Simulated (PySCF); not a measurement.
# CH10GeO2Si2: NMR shifts, electronic excitations and K edges in gas and solvents, part 2 of 2

PySCF 2.14.0. Atoms count from 0. The steps go on from the part before.

**6. Ultraviolet spectrum: PBE0/def2-SVPD in chloroform**

The job: settings as JSON, then the geometry in Å.

```
{"job": {"kind": "uv", "xc": "PBE0", "basis": "def2-SVPD", "solvent": "chloroform", "nstates": 6, "ntriplets": 0}, "charge": 0, "multiplicity": 1}
C     -2.125628     0.665199     0.167807
Si    -1.500550    -1.062854    -0.185274
O     -0.313037    -1.497980     0.904090
Ge     0.867378    -0.636240     1.889554
O      1.492854     0.713808     0.925349
Si     2.247546     0.851445    -0.548843
H     -2.881998     0.968712    -0.573045
H     -2.585910     0.720804     1.166747
H     -1.296542     1.389273     0.128447
H     -0.941467    -1.132915    -1.570802
H     -2.603975    -2.061748    -0.065703
H      1.997097    -1.627103     2.194500
H      0.187960     0.002227     3.105513
H      3.020355     2.126133    -0.565036
H      1.237336     0.874726    -1.650315
H      3.179052    -0.297826    -0.778182
```

With the program's defaults for keys left out, this is: TDDFT PBE0/def2-SVPD, vertical, IEF-PCM chloroform (non-equilibrium linear response), core orbitals frozen in the response.

The log of the run:

```text
coarse grid: 60504 points
cycle   1  E = -2849.1692125588  dE = -3.350e-01  |g| = 1.088e+00  |ddm| = 5.817e+00
cycle   2  E = -2848.7202543092  dE =  4.490e-01  |g| = 1.857e+00  |ddm| = 4.808e+00
cycle   3  E = -2849.3774934063  dE = -6.572e-01  |g| = 1.560e-01  |ddm| = 3.041e+00
cycle   4  E = -2849.3819947368  dE = -4.501e-03  |g| = 5.677e-02  |ddm| = 3.909e-01
cycle   5  E = -2849.3825460701  dE = -5.513e-04  |g| = 6.539e-03  |ddm| = 8.511e-02
cycle   6  E = -2849.3825574539  dE = -1.138e-05  |g| = 2.317e-03  |ddm| = 2.153e-02
cycle   7  E = -2849.3825583556  dE = -9.018e-07  |g| = 1.077e-03  |ddm| = 4.875e-03
final grid: 124240 points
cycle   8  E = -2849.3825540193  dE =  3.789e-07  |g| = 1.914e-03  |ddm| = 7.740e-03
cycle   9  E = -2849.3825523335  dE =  1.686e-06  |g| = 3.535e-03  |ddm| = 8.269e-03
cycle  10  E = -2849.3825547163  dE = -2.383e-06  |g| = 7.992e-05  |ddm| = 5.302e-03
cycle  11  E = -2849.3825547175  dE = -1.201e-09  |g| = 1.235e-05  |ddm| = 1.464e-04
cycle  12  E = -2849.3825547175  dE = -1.728e-11  |g| = 5.401e-06  |ddm| = 3.465e-05
converged SCF energy = -2849.3825547175

Static polarisability (au): isotropic 121.008, principal 116.769 120.570 125.685

Singlet excitations
state   eV       nm        f      main configurations
  1   7.0197    176.6   0.00412   H->L 0.65, H-2->L 0.21
  2   7.1665    173.0   0.00772   H->L+1 0.89
  3   7.2152    171.8   0.00450   H-1->L 0.71, H-3->L 0.17
  4   7.3742    168.1   0.00179   H-2->L 0.65, H->L 0.23
  5   7.4350    166.8   0.00334   H-1->L+1 0.89
  6   7.6724    161.6   0.04909   H->L+2 0.92
```

Run time: 1.8 min. Hardware: 1 thread of Intel Xeon at 2.50GHz, shared host; peak memory 1.1 GiB.

In short: HOMO -8.29 eV, LUMO -0.06 eV; lowest singlet 7.02 eV.

**7. Excited states and response: PBE0/def2-SVPD in methanol**

Settings changed since step 6:

```diff
@@ -1,2 +1,2 @@
-{"job": {"kind": "uv", "xc": "PBE0", "basis": "def2-SVPD", "solvent": "chloroform", "nstates": 6, "ntriplets": 0}, "charge": 0, "multiplicity": 1}
+{"job": {"kind": "uv", "xc": "PBE0", "basis": "def2-SVPD", "solvent": "methanol", "nstates": 6, "ntriplets": 0}, "charge": 0, "multiplicity": 1}
 C     -2.125628     0.665199     0.167807
```

With the program's defaults for keys left out, this is: TDDFT PBE0/def2-SVPD, vertical, IEF-PCM methanol (non-equilibrium linear response), core orbitals frozen in the response.

The log of the run:

```text
coarse grid: 60504 points
cycle   1  E = -2849.1714101306  dE = -3.370e-01  |g| = 1.087e+00  |ddm| = 5.819e+00
cycle   2  E = -2848.7332458861  dE =  4.382e-01  |g| = 1.843e+00  |ddm| = 4.839e+00
cycle   3  E = -2849.3786752032  dE = -6.454e-01  |g| = 1.539e-01  |ddm| = 3.055e+00
cycle   4  E = -2849.3830390469  dE = -4.364e-03  |g| = 5.562e-02  |ddm| = 3.869e-01
cycle   5  E = -2849.3835657458  dE = -5.267e-04  |g| = 6.339e-03  |ddm| = 8.387e-02
cycle   6  E = -2849.3835762758  dE = -1.053e-05  |g| = 2.248e-03  |ddm| = 2.186e-02
cycle   7  E = -2849.3835771200  dE = -8.441e-07  |g| = 1.053e-03  |ddm| = 4.842e-03
final grid: 124240 points
cycle   8  E = -2849.3835729622  dE =  3.453e-07  |g| = 1.856e-03  |ddm| = 7.734e-03
cycle   9  E = -2849.3835714189  dE =  1.543e-06  |g| = 3.400e-03  |ddm| = 7.990e-03
cycle  10  E = -2849.3835736149  dE = -2.196e-06  |g| = 7.928e-05  |ddm| = 5.110e-03
cycle  11  E = -2849.3835736161  dE = -1.120e-09  |g| = 1.308e-05  |ddm| = 1.412e-04
cycle  12  E = -2849.3835736161  dE = -3.183e-11  |g| = 5.597e-06  |ddm| = 3.624e-05
converged SCF energy = -2849.3835736161

Static polarisability (au): isotropic 131.314, principal 129.336 130.920 133.687

Singlet excitations
state   eV       nm        f      main configurations
  1   7.0307    176.3   0.00352   H->L 0.66, H-2->L 0.20
  2   7.1740    172.8   0.00680   H->L+1 0.88
  3   7.2313    171.5   0.00386   H-1->L 0.70, H-3->L 0.17, H->L 0.08
  4   7.3956    167.6   0.00166   H-2->L 0.66, H->L 0.22
  5   7.4487    166.5   0.00284   H-1->L+1 0.89
  6   7.7085    160.8   0.04321   H->L+2 0.90
```

It took 1.9 min on 1 thread of Intel Xeon at 2.50GHz, shared host; peak memory 1.1 GiB.

In short: HOMO -8.29 eV, LUMO -0.04 eV; lowest singlet 7.03 eV.

**8. Core excitations: BHandHLYP/def2-SVPD+aug-pcX-1+pcseg-1**

Settings changed since step 7:

```diff
@@ -1,2 +1,2 @@
-{"job": {"kind": "uv", "xc": "PBE0", "basis": "def2-SVPD", "solvent": "methanol", "nstates": 6, "ntriplets": 0}, "charge": 0, "multiplicity": 1}
+{"job": {"kind": "xas", "xc": "BHandHLYP", "basis": {"default": "aug-pcX-1", "H": "pcseg-1", "Si": "def2-SVPD", "Ge": "def2-SVPD"}}, "charge": 0, "multiplicity": 1}
 C     -2.125628     0.665199     0.167807
```

With the program's defaults for keys left out, this is: core-valence-separated TDA BHandHLYP/aug-pcX-1 H:pcseg-1 Si:def2-SVPD Ge:def2-SVPD, K edges, non-relativistic, gas phase.

The log of the run:

```text
coarse grid: 60504 points
cycle   1  E = -2849.9066627108  dE = -4.127e-01  |g| = 1.030e+00  |ddm| = 4.289e+00
cycle   2  E = -2849.7764578980  dE =  1.302e-01  |g| = 1.356e+00  |ddm| = 2.178e+00
cycle   3  E = -2850.0913857310  dE = -3.149e-01  |g| = 8.245e-02  |ddm| = 1.232e+00
cycle   4  E = -2850.0925421086  dE = -1.156e-03  |g| = 4.149e-02  |ddm| = 1.377e-01
cycle   5  E = -2850.0928264515  dE = -2.843e-04  |g| = 3.964e-03  |ddm| = 4.013e-02
cycle   6  E = -2850.0928299974  dE = -3.546e-06  |g| = 8.655e-04  |ddm| = 7.414e-03
final grid: 124240 points
cycle   7  E = -2850.0928343423  dE = -1.118e-07  |g| = 9.208e-04  |ddm| = 3.501e-03
cycle   8  E = -2850.0928342452  dE =  9.710e-08  |g| = 1.225e-03  |ddm| = 1.789e-03
cycle   9  E = -2850.0928344980  dE = -2.528e-07  |g| = 8.069e-05  |ddm| = 1.034e-03
cycle  10  E = -2850.0928344995  dE = -1.544e-09  |g| = 1.751e-05  |ddm| = 1.106e-04
cycle  11  E = -2850.0928344996  dE = -7.640e-11  |g| = 1.083e-05  |ddm| = 3.165e-05
converged SCF energy = -2850.0928344996

C K edge
   eV          f      from atoms
  285.073   0.00407   C0
  285.694   0.02097   C0
  285.898   0.02642   C0
  285.944   0.01259   C0
  286.646   0.01150   C0
  286.771   0.01053   C0
  286.876   0.00515   C0
  287.099   0.00826   C0

O K edge
   eV          f      from atoms
  531.884   0.00908   O4
  531.926   0.01129   O2
  532.906   0.01302   O2
  533.047   0.02015   O4
  533.197   0.02432   O4
  533.343   0.02077   O2
  533.752   0.00720   O2
  533.877   0.00972   O4
  534.113   0.01798   O2
  534.174   0.00912   O4
  534.544   0.00138   O4
  534.600   0.00348   O2
```

Run time: 75 s. Hardware: 1 thread of Intel Xeon at 2.50GHz, shared host; peak memory 0.89 GiB.

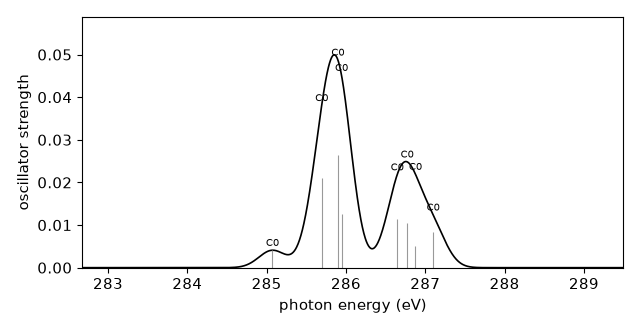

The C K edge. Lines are broadened to a width of 0.40 eV (Gaussian).

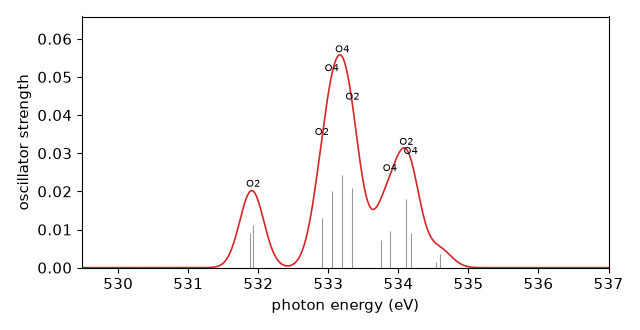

The O K edge. Lines are broadened to a width of 0.40 eV (Gaussian).

**9. Run by run: NMR shifts**

Shifts (ppm) of some atoms, chosen among heavy atoms and hydrogens apart, means over like atoms, with basis size and wall time:

| run | H11 | H9 | Si1 | Si5 | O2 | O4 | Ge3 | functions | time |
| --- | --- | --- | --- | --- | --- | --- | --- | --- | --- |
| PBE0/pcSseg-1 in chloroform | 5.53 | 5.10 | -8.8 | -32.6 | 63.5 | 48.5 | -11 | 190 | 87 s |
| PBE0/pcSseg-1 in methanol | 5.55 | 5.08 | -8.6 | -32.5 | 64.6 | 49.9 | -10 | 190 | 83 s |

The continuum's effect on the ground state:

| solvent | ε | polarisation energy (Eh) | μ (D) |
| --- | --- | --- | --- |
| chloroform | 4.71 | -0.0031 | 0.98 |
| methanol | 32.61 | -0.0044 | 1.05 |

**10. Side by side: electronic excitations**

Excitations and ground-state properties, with basis size and wall time:

| run | lowest singlet (eV) | brightest (eV) | f | gap (eV) | α (Å³) | μ (D) | functions | time |
| --- | --- | --- | --- | --- | --- | --- | --- | --- |
| PBE0/def2-SVPD | 7.00 | 7.62 | 0.030 | 8.20 | 14.70 | 0.90 | 232 | 2.6 min |
| PBE0/def2-SVPD in chloroform | 7.02 | 7.67 | 0.049 | 8.24 | 17.93 | 1.11 | 232 | 1.8 min |
| PBE0/def2-SVPD in methanol | 7.03 | 7.71 | 0.043 | 8.25 | 19.46 | 1.20 | 232 | 1.9 min |

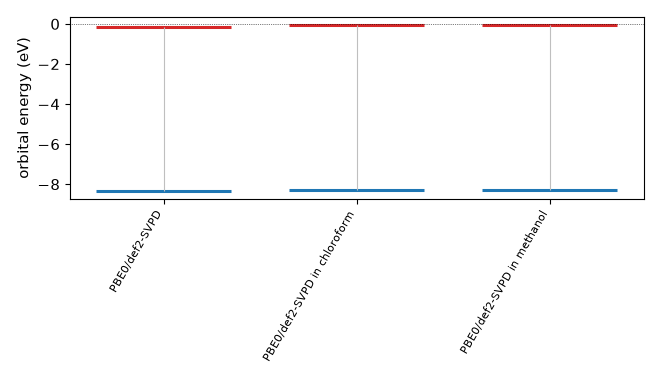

HOMO (blue) and LUMO (red) run by run.

The continuum's effect on the ground state:

| solvent | ε | polarisation energy (Eh) | μ (D) |
| --- | --- | --- | --- |
| chloroform | 4.71 | -0.0027 | 1.11 |
| methanol | 32.61 | -0.0039 | 1.20 |

**11. Outcome**

What follows sums up all 2 parts.

| quantity | value |
| --- | --- |
| point group | C1 |
| rotational constants (main isotopes) | 1.71, 1.10, 0.79 GHz |
| 13C shifts against TMS (PBE0/pcSseg-1, chloroform) | -0.2 ppm |
| 1H shifts against TMS (PBE0/pcSseg-1, chloroform, means over atoms taken as alike) | 5.53, 5.10, 5.06, 0.53 ppm |
| 29Si shifts against TMS (PBE0/pcSseg-1, chloroform) | -8.8, -32.6 ppm |
| 17O shifts against H2O (PBE0/pcSseg-1, chloroform) | 63.5, 48.5 ppm |
| 73Ge shifts against GeMe4 (PBE0/pcSseg-1, chloroform) | -11 ppm |
| lowest singlet (PBE0/def2-SVPD) | 7.00 eV (177 nm), f = 0.004 |
| brightest single state of those computed | state 6, 7.62 eV, f = 0.030 |
| potential on the surface of density 0.002 e/bohr³, 1st and 99th percentile | -0.95 V and 1.42 V |
| C K edge | first line 285.07 eV, strongest 285.90 eV (f = 0.026) |
| O K edge | first line 531.88 eV, strongest 533.20 eV (f = 0.024) |
| range of the shift of O4 | 48.5 to 49.9 ppm |
| range of the lowest singlet | 7.00 to 7.03 eV |

**Reading.** The start of the PBE0/def2-SVP relaxation was shaken at random by about 0.01 Å, so part of the energy gained, and of the first lengths quoted, undoes that. The optimisation took 20 steps and gained 0.352 eV; among the close pairs (by a distance rule), Ge3–O4 changed most, from 1.704 to 1.773 Å. No frequency check was run at this level, so the end point may be a saddle. At PBE0/pcSseg-1: The largest span, 154 ppm, is at O4, where the paramagnetic term is -111 ppm. The first singlet state (HOMO→LUMO 0.66, HOMO−2→LUMO 0.21) lies at 7.00 eV and is weak; of the 6 states computed, the strongest absorption comes from state 6 at 7.62 eV (the last computed, so partners may be missing). The lowest singlet moves an electron between orbitals on different atoms, a charge-transfer state, which PBE0 without long-range exact exchange places too low; its energy and rank are unsure. At the C edge the strongest single line lifts a 1s electron of C0 into several orbitals, led by LUMO+1 (weight 0.18), 0.8 eV above the first line. Absolute edge energies from this method are off by several eV; spacings are better. Each shift counts from a reference computed in the same medium, and that reference moves with the solvent too, so shifts and shieldings show the solvent's effect differently. The continuum holds electrostatics alone: no hydrogen bonds to the solvent, and the gas-phase geometry is kept. Spin-orbit coupling is left out, which matters for shieldings and couplings at and beside the heavy atoms.
